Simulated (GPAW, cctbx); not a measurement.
# How far are the atoms of Zn3WS4 from free atoms?

Aim: compute the bonding part of the density of Zn3WS4, find which reflections carry it, and see how it biases an ordinary refinement.

The start was made by putting kin elements into a known structure type; the compound need not exist, or be stable, in this form. All numbers below are calculated.

### 1. Relax the structure

The density hangs on the geometry, so cell and atoms are relaxed first, with the symmetry held. The cutoff is set higher than for the density because stress converges slowly with plane waves.

Settings: GPAW 26.7.0, PBE, 570 eV, 3×3×3 k-points, Fermi–Dirac width 0.05 eV, BFGS to 0.03 eV/Å.

```text
cell
1.0
     5.648000000    0.000000000    0.000000000
     0.000000000    5.648000000    0.000000000
     0.000000000    0.000000000    5.648000000
W Zn S
1 3 4
Direct
0.000000000 0.000000000 0.000000000
0.000000000 0.500000000 0.500000000
0.500000000 0.000000000 0.500000000
0.500000000 0.500000000 0.000000000
0.251900000 0.251900000 0.251900000
0.251900000 0.748100000 0.748100000
0.748100000 0.251900000 0.748100000
0.748100000 0.748100000 0.251900000
```

```console
$ OMP_NUM_THREADS=1 mpirun -n 4 gpaw python run.py > gpaw.log
```

```text
BFGS:    0      -33.137672        1.036893
BFGS:    1      -33.229190        0.892309
BFGS:    2      -33.489074        0.655318
BFGS:    3      -33.523086        0.370710
BFGS:    4      -33.531878        0.344435
BFGS:    5      -33.610205        0.119934
BFGS:    6      -33.612395        0.033874
BFGS:    7      -33.612564        0.000643
cell  5.4816 5.4816 5.4816  90.00 90.00 90.00
volume 164.707 A^3, largest force 0.000 eV/A, largest stress 0.01 GPa
```

After 7 steps the volume has changed by -8.6 % and the energy by -0.475 eV; the largest stress left is 0.01 GPa. It took 90 s on 4 cores of Arm Neoverse V1 (shared host), peak memory 1.1 GiB.

Relaxed structure: P-43m (no. 215), a = 5.4816 Å, b = 5.4816 Å, c = 5.4816 Å, α = 90.00°, β = 90.00°, γ = 90.00°.

| atom | mult. | x | y | z |
| --- | --- | --- | --- | --- |
| W1 | 1 | 0 | 0 | 0 |
| Zn1 | 3 | 0 | 1/2 | 1/2 |
| S1 | 4 | 0.2458 | 0.2458 | 0.2458 |

### 2. The all-electron density

X-rays see the whole electron density, so the PAW density is rebuilt with its core regions. Subtracting spherical free atoms from the same code cancels the cores and leaves the deformation density Δρ, the part due to bonding.

Settings: PBE, 450 eV, 4×4×4 k-points, Fermi–Dirac width 0.05 eV; primitive cell of 8 atoms.

```console
$ OMP_NUM_THREADS=1 mpirun -n 4 gpaw python run.py > gpaw.log
```

```text
|iter:   1|       0s |  -34.820643 | +0.97 |       |
|iter:   2|       1s |  -34.669593 | +0.40 | -1.17 |
|iter:   3|       3s |  -33.573206 | -0.10 | -1.22 |
...
|iter:  18|      19s |  -33.607587c| -6.48 | -6.34c|
|iter:  19|      20s |  -33.607587c| -6.97 | -6.93c|
|iter:  20|      21s |  -33.607587c| -7.64c| -6.46c|
```

```text
grid (54, 54, 54)  electrons 228.000  moved by bonding 1.907 e
deformation density beyond 0.5 A of the nuclei: max 0.420, min -0.416 e/A^3
atom        x       y       z   Voronoi charge  moment
W 1    0.0000  0.0000  0.0000      0.139       0.00
Zn2    0.0000  0.5000  0.5000      0.262       0.00
Zn3    0.5000  0.0000  0.5000      0.262       0.00
Zn4    0.5000  0.5000  0.0000      0.262       0.00
S 5    0.2458  0.2458  0.2458     -0.231       0.00
S 6    0.2458  0.7542  0.7542     -0.231       0.00
S 7    0.7542  0.2458  0.7542     -0.231       0.00
S 8    0.7542  0.7542  0.2458     -0.231       0.00
mean inner potential of superposed free atoms 14.692 V
total magnetic moment 0.000 muB
```

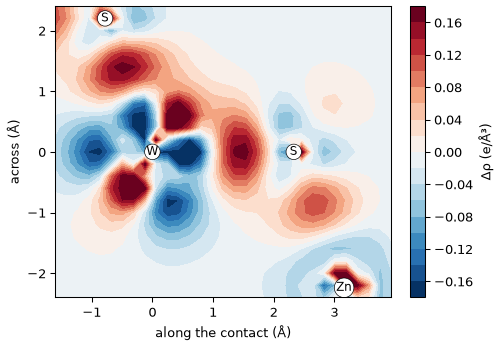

Deformation density in a plane through the shortest contact of the W atom at the origin; red gains electrons, blue loses them.

S gains most (-0.23 e) and Zn loses most (+0.26 e), as electronegativity suggests. Such charges fall far short of formal ones, since overlapping free atoms already put density on their neighbours. Along the shortest contact from the W atom at the map's origin, W–S at 2.33 Å, Δρ is +0.10 e/Å³ at the midpoint and highest, +0.18, 1.44 Å from W (points within 0.5 Å of a nucleus left out): the build-up leans to one atom, as in a polar bond or on the flank of an anion. At the midpoints of other shortest contacts it is +0.09 (Zn–S, 2.39 Å) e/Å³. Point values carry grid noise of about 0.01 e/Å³. The run needed 20 iterations, 28 s.

### 3. From the density to structure factors

The Fourier components of Δρ, added to those of the free atoms, give the static X-ray structure factors; the Mott–Bethe relation turns them into the Fourier components V of the potential that fast electrons feel.

```text
static structure factors of the conventional cell: F in electrons, V (Mott-Bethe) in volts
   h  k  l      d  |F| table  |F| free   |F| DFT   change   |V| free  |V| DFT  change %
   0  1  0  5.4816    43.704    43.656    43.883    0.228     1.700    1.510    -11.2
   0  1  1  3.8761    40.853    40.816    41.009    0.193     1.350    1.269     -6.0
   1  1  1  3.1648   151.264   151.206   151.328    0.122     7.145    7.061     -1.2
   0  2  0  2.7408    92.190    91.921    91.459   -0.461     1.708    1.804      5.6
   0  2  1  2.4514    36.911    36.918    36.992    0.073     0.902    0.890     -1.4
   1  2  1  2.2379    37.431    37.444    37.422   -0.022     0.931    0.931      0.1
   0  2  2  1.9380   164.000   163.549   163.253   -0.296     6.718    6.749      0.5
   0  3  0  1.8272    32.710    32.719    32.876    0.157     0.578    0.563     -2.5
   1  2  2  1.8272    36.705    36.721    36.635   -0.085     0.833    0.841      1.0
   0  3  1  1.7334    35.146    35.161    35.244    0.082     0.728    0.721     -0.9
   1  3  1  1.6528   122.690   122.197   121.920   -0.277     4.165    4.191      0.6
   2  2  2  1.5824    79.970    79.419    79.560    0.141     1.453    1.444     -0.6
   0  3  2  1.5203    36.654    36.680    36.651   -0.029     0.796    0.798      0.2
   1  3  2  1.4650    33.657    33.683    33.630   -0.052     0.634    0.638      0.5
```

The largest X-ray change is -0.46 e on 020, 0.5 % of |F|. For electrons V goes as (Z − F)/g², so a change of F counts against Z − F, which is small at low angle and wherever the atoms' terms cancel: |V| of 010 moves by -11.2 % (1.70 to 1.51 V) against +0.5 % in |F|. The last three rows still change by up to 0.14 e; the table stops while the angles are still low. The tabulated Hartree–Fock atoms differ from the free DFT atoms by up to 0.55 e, so the choice of reference atom matters too.

### 4. How cheap can the run be?

Cutoff and k-mesh: one is changed at a time, to find what the result needs.

| run | ΔF 020 (e) | ΔF 022 (e) | ΔF 131 (e) | q(S) (e) | moved (e) | time |
| --- | --- | --- | --- | --- | --- | --- |
| 450 eV 4×4×4 | -0.461 | -0.296 | -0.277 | -0.231 | 1.907 | 28 s |
| 250 eV 4×4×4 | -0.476 | -0.316 | -0.282 | -0.223 | 1.944 | 13 s |
| 350 eV 4×4×4 | -0.464 | -0.302 | -0.280 | -0.225 | 1.911 | 20 s |
| 750 eV 4×4×4 | -0.462 | -0.294 | -0.276 | -0.230 | 1.913 | 48 s |
| 450 eV 2×2×2 | -0.498 | -0.277 | -0.280 | -0.231 | 1.835 | 16 s |
| 450 eV 3×3×3 | -0.430 | -0.308 | -0.275 | -0.234 | 2.018 | 16 s |

Within 0.01 e of the base on all three: 350 eV 4×4×4 and 750 eV 4×4×4. The largest error, 0.037 e, comes with 450 eV 2×2×2. Times are from shared hosts.

### 5. What a spherical-atom refinement makes of it

Routine crystallography fits spherical atoms. To see the bias, intensities are simulated from tabulated atoms plus the DFT change ΔF, so that bonding alone can misfit (7520 reflections of the full sphere, merged to the counts below, to 0.45 Å, 1.5 % proportional noise plus counting noise, assumed isotropic U as listed, Δρ smeared by the mean U) and refined with cctbx over different ranges.

```
                    range  data      R1  GooF  U W1 (true 0.0056)  U Zn1 (true 0.008)  U S1 (true 0.0098)  largest shift (Å)  Δρ max, min (e/Å³)
                 all data   403  0.0034  1.08              0.0056              0.0080              0.0097             0.0002         0.50, -0.37
 low resolution, d > 0.84    76  0.0027  1.21              0.0056              0.0079              0.0096             0.0002         0.15, -0.10
     high order, d < 0.75   301  0.0039  1.07              0.0056              0.0080              0.0097             0.0004         0.43, -0.25
occupancies free, d > 0.7   122  0.0028  1.17              0.0056              0.0080              0.0097             0.0002         0.20, -0.16
```

With all data GooF is 1.08, so at this noise the bonding hardly shows; the top residual peak lies 2.41 Å from S and 2.41 Å from S. No U is off by more than 3 s.u. at low resolution. With W1 held at 1 and the scale free, the other occupancies refine to Zn1 1.000(0.001) and S1 1.001(0.005), within three s.u. of full.

### 6. Answer

Bonding moves 1.91 e in the primitive cell of Zn3WS4 and changes the structure factors of the conventional cell in the table above by at most 0.46 e (020, 0.5 %), and among reflections above 2 % of the strongest by up to 0.5 % (010). The shortest bond, W–S, has Δρ = +0.10 e/Å³ at its midpoint, on a slope that rises towards one atom. Within 0.01 e of the base on all three: 350 eV 4×4×4 and 750 eV 4×4×4. The largest error, 0.037 e, comes with 450 eV 2×2×2. With all data GooF is 1.08, so at this noise the bonding hardly shows. Limits: static density, frozen cores, no spin–orbit coupling.

[Outputs are excerpts: Python notices, other lines and further rows are left out; steps that failed or that the build refused (PBEsol, TPSS) are not shown.]

[Logs are printed without paths, hosts, clocks, repeated set-up lines and the standing remarks that a program may print on its own settings, such as how far it seeks lower states.]
